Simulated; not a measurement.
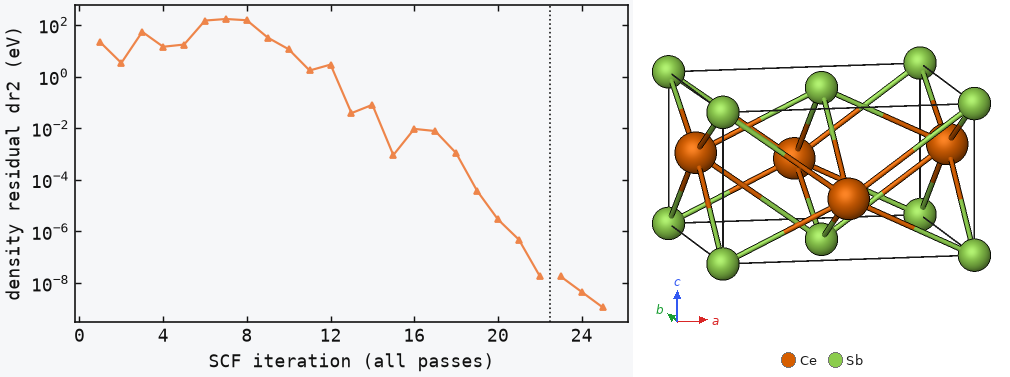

Beside the plot: the structure in its conventional cell.

The plot shows the SCF iterations of a calculation: density residual dr2. The dotted line parts a first SCF on fewer bands from the closing SCF on all bands, which starts from the first one's density.

- system: CeSb (P4/nmm, 4 atoms in the cell)
- method: DFT PBE+U, scalar-relativistic, plane waves, PAW; cutoff 420 eV, 6×6×8 k-mesh, Gaussian smearing of 0.05 eV, no spin polarisation, U = 5 eV on Ce f

> How did this run end?

Converged, in 25 iterations in all. There are 2 passes, of 22 and 3 iterations. In pass 1 (steps counted along the axis), the residual falls unevenly and jumps up by a factor of two or more 4 times on the way down, most sharply at step 3 (by a factor of about 15).

Cost: the PBE+U single point behind this (4 atoms in its input) took 39 s of wall time on 2 threads of Arm Neoverse V2, with a peak memory of 0.69 GiB. The host was shared, and the program was a development build.
